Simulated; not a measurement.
**Run report: Si$_{18}$N$_{24}$F, geometry relaxation (part 1 of 2)**

The run: geometry relaxation of Si$_{18}$N$_{24}$F (defect cell, 43 atoms in the cell). Method and program: DFT, PBEsol, PAW, plane waves.

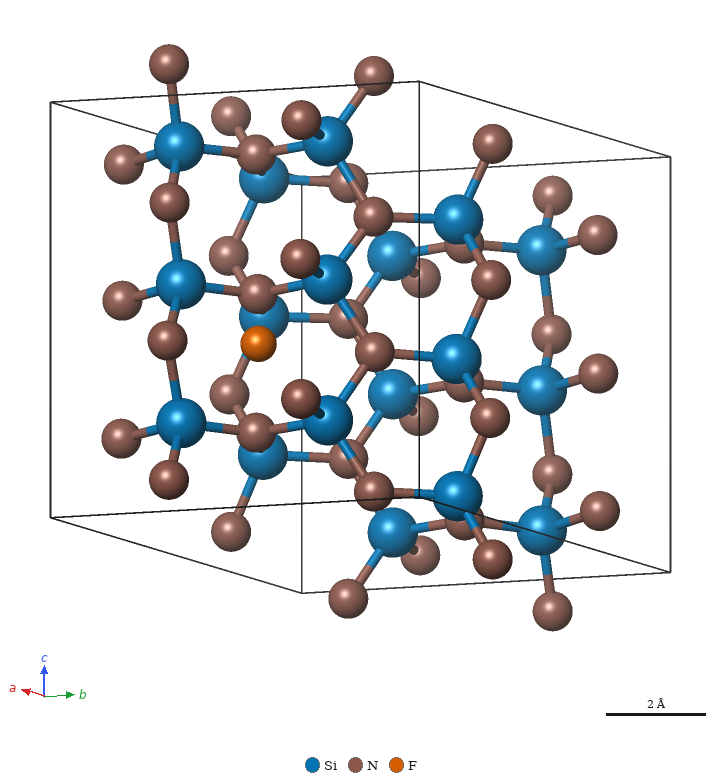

Fig. 1: The input geometry (ball-and-stick view of the cell of the calculation, seen at an oblique angle; bonded neighbours outside the cell are drawn too). An atom can appear more than once, as a periodic image.

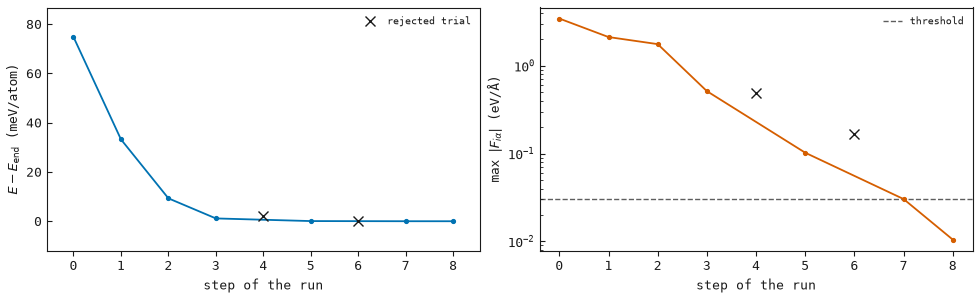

Fig. 2: Progress of the relaxation, step by step (the first geometry is step 0 here and step 1 in the log).

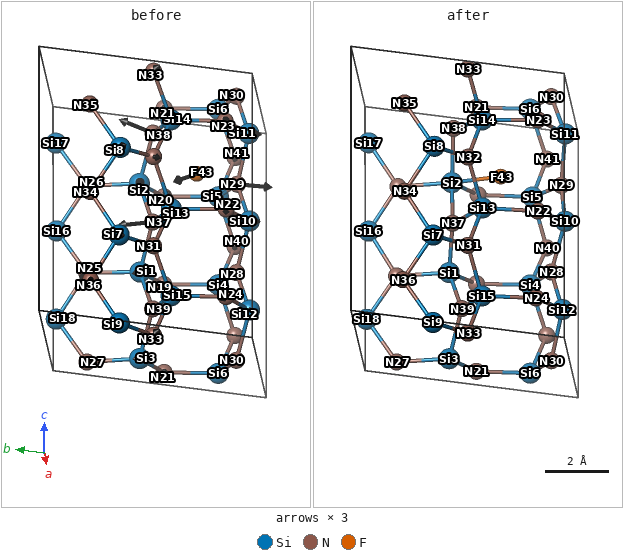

Fig. 3: Before (left) and after (right) the relaxation, at one scale (ball-and-stick view of the cell of the calculation (origin shifted), seen at an oblique angle). The black arrows give the displacements, magnified 3 times. After 8 geometry steps the energy has fallen by 74.8 meV per atom. Largest force component: 3.4 eV/Å at the start, 0.01 eV/Å at the end. The line search rejected the trial steps at points 4, 6 (counted from 0) and went back. The largest moves, 0.41 Å, are those of N37 and N38. Largest moves by element: N 0.41 Å, F 0.36 Å, Si 0.16 Å. The cell stays as it was. Among the contacts that change: Si2–F43 2.231 → 1.792 Å, Si3–N38 1.788 → 1.690 Å, Si10–N22 1.676 → 1.773 Å, Si2–N26 1.705 → 1.795 Å. Among the angles that change: Si2–N38–Si14 124.1° → 111.9°, N22–Si13–N37 106.1° → 118.0°, Si2–N37–Si13 122.2° → 110.5°. (Atoms are counted from 1 in the order of the input.)

The input that produced these results follows, with the program's output.

## Input
```yaml
crystal:
  lattice:
    - [7.624715, 0.000000, 0.000000]
    - [-3.812357, 6.603197, 0.000000]
    - [0.000000, 0.000000, 8.731299]
  atoms:
    - { symbol: Si, position: [0.172435, 0.768292, 0.081309] }
    - { symbol: Si, position: [0.176841, 0.771676, 0.417508] }
    - { symbol: Si, position: [0.177078, 0.770556, 0.754635] }
    - { symbol: Si, position: [0.230499, 0.404012, 0.083978] }
    - { symbol: Si, position: [0.229822, 0.404041, 0.416982] }
    - { symbol: Si, position: [0.233899, 0.405128, 0.749077] }
    - { symbol: Si, position: [0.594793, 0.827985, 0.084183] }
    - { symbol: Si, position: [0.591218, 0.822646, 0.415254] }
    - { symbol: Si, position: [0.591746, 0.827285, 0.750277] }
    - { symbol: Si, position: [0.819634, 0.232037, 0.248909] }
    - { symbol: Si, position: [0.825618, 0.235165, 0.581785] }
    - { symbol: Si, position: [0.827542, 0.231582, 0.913376] }
    - { symbol: Si, position: [0.768444, 0.594737, 0.246704], spin: 0.125 }
    - { symbol: Si, position: [0.773656, 0.596572, 0.584359], spin: 0.125 }
    - { symbol: Si, position: [0.771412, 0.596247, 0.917496] }
    - { symbol: Si, position: [0.411104, 0.174882, 0.249836] }
    - { symbol: Si, position: [0.412141, 0.178876, 0.582186] }
    - { symbol: Si, position: [0.409547, 0.177103, 0.915379] }
    - { symbol: N, position: [0.331983, 0.667733, 0.081675] }
    - { symbol: N, position: [0.332345, 0.666835, 0.413618] }
    - { symbol: N, position: [0.330438, 0.665808, 0.748000] }
    - { symbol: N, position: [0.666110, 0.330259, 0.248876], spin: 0.125 }
    - { symbol: N, position: [0.667602, 0.335628, 0.582036], spin: 0.125 }
    - { symbol: N, position: [0.667304, 0.331066, 0.918105] }
    - { symbol: N, position: [0.324171, 0.029363, 0.087466] }
    - { symbol: N, position: [0.329264, 0.028387, 0.417293] }
    - { symbol: N, position: [0.331704, 0.028112, 0.750307] }
    - { symbol: N, position: [0.972106, 0.302445, 0.081223] }
    - { symbol: N, position: [0.972295, 0.298517, 0.416385], spin: 0.125 }
    - { symbol: N, position: [0.969816, 0.302568, 0.748719] }
    - { symbol: N, position: [0.702204, 0.674283, 0.083408] }
    - { symbol: N, position: [0.697736, 0.673528, 0.419932] }
    - { symbol: N, position: [0.703414, 0.673793, 0.744652] }
    - { symbol: N, position: [0.671700, 0.968573, 0.251410] }
    - { symbol: N, position: [0.672073, 0.971551, 0.583208] }
    - { symbol: N, position: [0.658681, 0.966489, 0.913402] }
    - { symbol: N, position: [0.030235, 0.700116, 0.245348], spin: 0.125 }
    - { symbol: N, position: [0.030639, 0.698255, 0.582392], spin: 0.125 }
    - { symbol: N, position: [0.028717, 0.700029, 0.916408] }
    - { symbol: N, position: [0.300664, 0.331104, 0.252114] }
    - { symbol: N, position: [0.300568, 0.330660, 0.589066] }
    - { symbol: N, position: [0.301890, 0.331936, 0.915441] }
    - { symbol: F, position: [0.880572, 0.482854, 0.416062], spin: 0.125 }
  symmetry: { detect: false }
kpoints:
  mp_grid: { grid: [1, 1, 1], shift: [0.25, 0.25, 0.25] }
hamiltonian:
  xc: pbesol
magnetization:
  spin_polarized: true
scf:
  occupations: { method: fermi_dirac, width: 0.01 }
relax:
  f_tol: 0.03
  max_steps: 80
  escape_saddle: false
  adjacent_minimum: "off"
output:
  forces: true
  eigenvalues: true
  populations: true
```

Launch command:
```bash
dft run in.yaml --threads 4 --pin off --max-ram 61750MiB --runs-dir r --events-out ev --progress --plain --backend cuda --devices 0, --max-vram 37GiB
```

## Log
```
Pseudopotentials: kind: paw
Functional definition: PBEsol
  exchange = pbesol_x
  correlation = pbesol_c
Crystal: 43 atoms, lattice volume = 439.599 Å³
Basis set: ecut = 420 eV, 8663 PW (Γ), exchange–correlation on 108×108×120 points (8 copies of the dense FFT grid, shifted against one another)
Bands: 143, of which v1, the nominal top of the filled ones, is band 100 counted from 1 (99 counted from 0)
Symmetry: 1 space group operations
k-points: 1
Non-local potential: Si, projectors of the file, l = 0: 2, l = 1: 2, l = 2: 2
Non-local potential: N, projectors of the file, l = 0: 2, l = 1: 2, l = 2: 1
Non-local potential: F, projectors of the file, l = 0: 2, l = 1: 2, l = 2: 1
PAW form: soft (Blöchl's): semilocal exchange-correlation on the pseudo side does not see the compensation charge
PAW frozen core: Si, regenerated for the run's functional, and the local potential with it (the file was generated under x = pbe(κ = 0.804, μ = 0.2195149727645171), c = pbe(β = 0.06672455060314922))
PAW frozen core: N, regenerated for the run's functional, and the local potential with it (the file was generated under x = pbe(κ = 0.804, μ = 0.2195149727645171), c = pbe(β = 0.06672455060314922))
PAW frozen core: F, regenerated for the run's functional, and the local potential with it (the file was generated under x = pbe(κ = 0.804, μ = 0.2195149727645171), c = pbe(β = 0.06672455060314922))
PAW one-centre angular grid: Si, 110 points (default); XC on 64 Gauss nodes
PAW one-centre angular grid: N, 110 points (default); XC on 64 Gauss nodes
PAW one-centre angular grid: F, 110 points (default); XC on 64 Gauss nodes
Initial density: superposition of atomic densities (chi_scale 0.1, normalization cell, long waves kept (reshape's long-wave potential 0.68 eV rms))
Starting moments: Σ|m| = 1 μB on 8 of 43 sites
Initial wavefunctions: pseudopotential atomic-orbital guess
Functional: x = pbesol(κ = 0.804, μ = 0.12345679012345678), c = pbesol(β = 0.046)
SCF iter   1: F=—  HF=-21158.817758 eV  |F-HF|=—  |Δ(HF+E_count)|=         —  Δρ=9.92e-2 (↑8.94e-2 ↓9.92e-2)  dr2=1.89e2  dr2_m=3.24e-1  M=0.998 μB ∫|m|=1.099 μB  β_m=0.30  ethr=3.10e-3  ⟨swp⟩=6.0  Hψ=1302  notcnv=0  defer=22
preconditioner: auto → Resta (q_TF=auto, 2.391 Å⁻¹)  ε∞=3.7  [insulator: Δε(μ)=0.107 eV  Ē_g=15.132 eV  σ=0.010 eV  W_gap=0.99  n_scr=108 (ndim 8)  ℏωp=25.0 eV  f_vac=0.012  D(μ)=1.04/eV (n_scr^D=0)  ε∞_Penn≈3.7]
spin=Collinear: Resta preconditioning applied to the charge; magnetization (m = ρ↑ − ρ↓) channel mixes plain (no charge-response kernel on spin).
SCF iter   2: F=—  HF=-21123.448307 eV  |F-HF|=—  |Δ(HF+E_count)|=    3.54e1  Δρ=4.40e-2 (↑4.24e-2 ↓4.40e-2)  dr2=3.09e1  dr2_m=3.49e-1  M=1.000 μB ∫|m|=1.058 μB  β_m=0.30  ethr=3.10e-3  ⟨swp⟩=4.0  Hψ=800  notcnv=0  defer=72
SCF iter   3: F=—  HF=-21116.279201 eV  |F-HF|=—  |Δ(HF+E_count)|=    7.17e0  Δρ=2.68e-2 (↑2.25e-2 ↓2.68e-2)  dr2=7.93e0  dr2_m=1.89e-1  M=0.998 μB ∫|m|=1.064 μB  β_m=0.30  ethr=3.10e-3  ⟨swp⟩=3.0  Hψ=556  notcnv=0  defer=72
SCF iter   4: F=—  HF=-21115.058899 eV  |F-HF|=—  |Δ(HF+E_count)|=    1.22e0  Δρ=1.99e-2 (↑1.34e-2 ↓1.99e-2)  dr2=3.28e0  dr2_m=2.10e-1  M=1.000 μB ∫|m|=1.064 μB  β_m=0.30  ethr=3.10e-3  ⟨swp⟩=3.0  Hψ=544  notcnv=0  defer=72
SCF iter   5: F=—  HF=-21114.664829 eV  |F-HF|=—  |Δ(HF+E_count)|=   3.94e-1  Δρ=1.21e-2 (↑9.27e-3 ↓1.21e-2)  dr2=1.10e0  dr2_m=6.88e-2  M=1.000 μB ∫|m|=1.047 μB  β_m=0.30  ethr=1.65e-3  ⟨swp⟩=2.5  Hψ=228  notcnv=0  defer=72
SCF iter   6: F=—  HF=-21114.929650 eV  |F-HF|=—  |Δ(HF+E_count)|=   2.65e-1  Δρ=1.77e-2 (↑4.42e-3 ↓1.77e-2)  dr2=2.49e0  dr2_m=2.07e-1  M=0.998 μB ∫|m|=1.091 μB  β_m=0.30  ethr=5.54e-4  ⟨swp⟩=3.5  Hψ=444  notcnv=0  defer=72
SCF iter   7: F=—  HF=-21114.658675 eV  |F-HF|=—  |Δ(HF+E_count)|=   2.71e-1  Δρ=1.25e-2 (↑2.78e-3 ↓1.25e-2)  dr2=1.19e0  dr2_m=1.06e-1  M=1.000 μB ∫|m|=1.086 μB  β_m=0.30  ethr=5.54e-4  ⟨swp⟩=2.5  Hψ=336  notcnv=0  defer=72
SCF iter   8: F=—  HF=-21114.576304 eV  |F-HF|=—  |Δ(HF+E_count)|=   8.24e-2  Δρ=8.93e-3 (↑2.68e-3 ↓8.93e-3)  dr2=6.97e-1  dr2_m=4.47e-2  M=1.000 μB ∫|m|=1.078 μB  β_m=0.30  ethr=5.54e-4  ⟨swp⟩=1.0  Hψ=214  notcnv=0  defer=72
SCF iter   9: F=—  HF=-21114.745150 eV  |F-HF|=—  |Δ(HF+E_count)|=   1.69e-1  Δρ=1.70e-2 (↑1.07e-3 ↓1.70e-2)  dr2=1.65e0  dr2_m=2.78e-1  M=1.000 μB ∫|m|=1.102 μB  β_m=0.30  ethr=3.50e-4  ⟨swp⟩=3.5  Hψ=341  notcnv=0  defer=72
SCF iter  10: F=—  HF=-21114.681792 eV  |F-HF|=—  |Δ(HF+E_count)|=   6.34e-2  Δρ=1.31e-2 (↑1.21e-3 ↓1.31e-2)  dr2=1.07e0  dr2_m=1.49e-1  M=1.000 μB ∫|m|=1.087 μB  β_m=0.30  ethr=3.50e-4  ⟨swp⟩=2.0  Hψ=282  notcnv=0  defer=72
SCF iter  11: F=—  HF=-21114.573649 eV  |F-HF|=—  |Δ(HF+E_count)|=   1.08e-1  Δρ=7.19e-3 (↑7.89e-4 ↓7.19e-3)  dr2=3.23e-1  dr2_m=4.49e-2  M=1.000 μB ∫|m|=1.068 μB  β_m=0.30  ethr=3.50e-4  ⟨swp⟩=3.0  Hψ=298  notcnv=0  defer=72
SCF iter  12: F=—  HF=-21114.811932 eV  |F-HF|=—  |Δ(HF+E_count)|=   2.38e-1  Δρ=1.70e-2 (↑2.30e-3 ↓1.70e-2)  dr2=1.94e0  dr2_m=2.23e-1  M=0.999 μB ∫|m|=1.115 μB  β_m=0.30  ethr=1.63e-4  ⟨swp⟩=4.0  Hψ=413  notcnv=0  defer=72
SCF iter  13: F=—  HF=-21114.631666 eV  |F-HF|=—  |Δ(HF+E_count)|=   1.80e-1  Δρ=1.21e-2 (↑1.75e-3 ↓1.21e-2)  dr2=1.02e0  dr2_m=1.08e-1  M=1.000 μB ∫|m|=1.103 μB  β_m=0.30  ethr=1.63e-4  ⟨swp⟩=3.0  Hψ=460  notcnv=0  defer=72
SCF iter  14: F=—  HF=-21114.554234 eV  |F-HF|=—  |Δ(HF+E_count)|=   7.74e-2  Δρ=2.62e-3 (↑1.47e-3 ↓2.62e-3)  dr2=5.68e-3  dr2_m=1.59e-2  M=1.000 μB ∫|m|=1.065 μB  β_m=0.30  ethr=1.63e-4  ⟨swp⟩=3.0  Hψ=244  notcnv=0  defer=72
SCF iter  15: F=—  HF=-21114.558124 eV  |F-HF|=—  |Δ(HF+E_count)|=   3.89e-3  Δρ=2.14e-3 (↑1.17e-3 ↓2.14e-3)  dr2=4.31e-3  dr2_m=1.03e-2  M=1.000 μB ∫|m|=1.065 μB  β_m=0.30  ethr=2.85e-6  ⟨swp⟩=2.5  Hψ=460  notcnv=0  defer=72
Mixer restart at iter 15: flushing history
spin-set hold released at iteration 15 (site moments contracting): the magnetisation degrees of freedom join the quasi-Newton model from the next iteration; the mixer history was flushed
SCF iter  16: F=—  HF=-21114.560357 eV  |F-HF|=—  |Δ(HF+E_count)|=   2.23e-3  Δρ=2.16e-3 (↑9.36e-4 ↓2.16e-3)  dr2=7.15e-3  dr2_m=9.42e-3  M=1.000 μB ∫|m|=1.066 μB  β_m=0.65  ethr=2.17e-6  ⟨swp⟩=2.0  Hψ=315  notcnv=0  defer=72
SCF iter  17: F=—  HF=-21114.564710 eV  |F-HF|=—  |Δ(HF+E_count)|=   4.35e-3  Δρ=2.75e-3 (↑7.20e-4 ↓2.75e-3)  dr2=6.36e-2  dr2_m=4.52e-3  M=1.000 μB ∫|m|=1.067 μB  β_m=0.38  ethr=2.17e-6  ⟨swp⟩=3.0  Hψ=572  notcnv=0  defer=72  recentre
SCF iter  18: F=—  HF=-21114.564743 eV  |F-HF|=—  |Δ(HF+E_count)|=   3.30e-5  Δρ=3.54e-3 (↑3.59e-4 ↓3.54e-3)  dr2=5.51e-2  dr2_m=1.51e-2  M=1.000 μB ∫|m|=1.070 μB  β_m=0.43  ethr=2.17e-6  ⟨swp⟩=2.0  Hψ=333  notcnv=0  defer=72
SCF iter  19: F=—  HF=-21114.564406 eV  |F-HF|=—  |Δ(HF+E_count)|=   3.37e-4  Δρ=9.59e-4 (↑1.32e-4 ↓9.59e-4)  dr2=5.51e-3  dr2_m=9.41e-4  M=1.000 μB ∫|m|=1.068 μB  β_m=0.53  ethr=2.17e-6  ⟨swp⟩=2.5  Hψ=381  notcnv=0  defer=72
SCF iter  20: F=—  HF=-21114.564272 eV  |F-HF|=—  |Δ(HF+E_count)|=   1.34e-4  Δρ=3.04e-4 (↑4.78e-5 ↓3.04e-4)  dr2=3.74e-4  dr2_m=9.93e-5  M=1.000 μB ∫|m|=1.067 μB  β_m=0.58  ethr=2.17e-6  ⟨swp⟩=1.0  Hψ=214  notcnv=0  defer=72
relax step   1: F+E_penalty+E_count = -21114.56427659 eV  Δ(F+E_penalty+E_count) = +0.000e0 eV  max|allowed force component| = 3.448e0 eV/Å  Δτ_max = 0.0000 Å  (24 SCF iters, dr2 threshold 2.25e-5 eV, accepted)
Initial density: handed on by an earlier stage of this run
Starting moments: Σ|m| = 1 μB on 8 of 43 sites; this step starts from the density that it was given
Initial wavefunctions: those handed on with the density
preconditioner: auto → Resta (q_TF=auto, 2.391 Å⁻¹)  ε∞=4.0  [insulator: Δε(μ)=0.176 eV  Ē_g=14.330 eV  σ=0.010 eV  W_gap=1.00  n_scr=108 (ndim 8)  ℏωp=25.0 eV  f_vac=0.034  D(μ)=0.03/eV (n_scr^D=0)  ε∞_Penn≈4.0]
spin=Collinear: Resta preconditioning applied to the charge; magnetization (m = ρ↑ − ρ↓) channel mixes plain (no charge-response kernel on spin).
relax step   2: F+E_penalty+E_count = -21116.35159923 eV  Δ(F+E_penalty+E_count) = -1.787e0 eV  max|allowed force component| = 2.123e0 eV/Å  Δτ_max = 0.1495 Å  (11 SCF iters, dr2 threshold 1.00e-4 eV, accepted)
preconditioner: auto → Resta (q_TF=auto, 2.391 Å⁻¹)  ε∞=4.0  [insulator: Δε(μ)=0.237 eV  Ē_g=14.357 eV  σ=0.010 eV  W_gap=1.00  n_scr=108 (ndim 8)  ℏωp=25.0 eV  f_vac=0.031  D(μ)=0.00/eV (n_scr^D=0)  ε∞_Penn≈4.0]
spin=Collinear: Resta preconditioning applied to the charge; magnetization (m = ρ↑ − ρ↓) channel mixes plain (no charge-response kernel on spin).
relax step   3: F+E_penalty+E_count = -21117.38110553 eV  Δ(F+E_penalty+E_count) = -1.030e0 eV  max|allowed force component| = 1.763e0 eV/Å  Δτ_max = 0.2000 Å  (9 SCF iters, dr2 threshold 1.00e-4 eV, accepted)
preconditioner: auto → Resta (q_TF=auto, 2.391 Å⁻¹)  ε∞=4.0  [insulator: Δε(μ)=0.113 eV  Ē_g=14.345 eV  σ=0.010 eV  W_gap=0.99  n_scr=108 (ndim 8)  ℏωp=25.0 eV  f_vac=0.029  D(μ)=0.96/eV (n_scr^D=0)  ε∞_Penn≈4.0]
spin=Collinear: Resta preconditioning applied to the charge; magnetization (m = ρ↑ − ρ↓) channel mixes plain (no charge-response kernel on spin).
relax step   4: F+E_penalty+E_count = -21117.73160589 eV  Δ(F+E_penalty+E_count) = -3.505e-1 eV  max|allowed force component| = 5.139e-1 eV/Å  Δτ_max = 0.2000 Å  (9 SCF iters, dr2 threshold 1.00e-4 eV, accepted)
preconditioner: auto → Resta (q_TF=auto, 2.391 Å⁻¹)  ε∞=4.0  [insulator: Δε(μ)=0.172 eV  Ē_g=14.381 eV  σ=0.010 eV  W_gap=1.00  n_scr=108 (ndim 8)  ℏωp=25.0 eV  f_vac=0.031  D(μ)=0.04/eV (n_scr^D=0)  ε∞_Penn≈4.0]
spin=Collinear: Resta preconditioning applied to the charge; magnetization (m = ρ↑ − ρ↓) channel mixes plain (no charge-response kernel on spin).
relax step   5: F+E_penalty+E_count = -21117.69554292 eV  Δ(F+E_penalty+E_count) = +3.606e-2 eV  max|allowed force component| = 4.948e-1 eV/Å  Δτ_max = 0.1157 Å  (9 SCF iters, dr2 threshold 2.24e-5 eV, rejected (line search))
preconditioner: auto → Resta (q_TF=auto, 2.391 Å⁻¹)  ε∞=4.0  [insulator: Δε(μ)=0.123 eV  Ē_g=14.363 eV  σ=0.010 eV  W_gap=1.00  n_scr=108 (ndim 8)  ℏωp=25.0 eV  f_vac=0.030  D(μ)=0.42/eV (n_scr^D=0)  ε∞_Penn≈4.0]
spin=Collinear: Resta preconditioning applied to the charge; magnetization (m = ρ↑ − ρ↓) channel mixes plain (no charge-response kernel on spin).
relax step   6: F+E_penalty+E_count = -21117.77783449 eV  Δ(F+E_penalty+E_count) = -4.623e-2 eV  max|allowed force component| = 1.022e-1 eV/Å  Δτ_max = 0.0416 Å  (11 SCF iters, accepted)
preconditioner: auto → Resta (q_TF=auto, 2.391 Å⁻¹)  ε∞=4.0  [insulator: Δε(μ)=0.180 eV  Ē_g=14.342 eV  σ=0.010 eV  W_gap=1.00  n_scr=108 (ndim 8)  ℏωp=25.0 eV  f_vac=0.030  D(μ)=0.03/eV (n_scr^D=0)  ε∞_Penn≈4.0]
spin=Collinear: Resta preconditioning applied to the charge; magnetization (m = ρ↑ − ρ↓) channel mixes plain (no charge-response kernel on spin).
```

The PBEsol relaxation behind this (43 atoms in its input) took 14 s of wall time on one NVIDIA H100 GPU, with 4 threads of AMD EPYC 7R13. The host was shared, so the time is rough. The program was a development build.
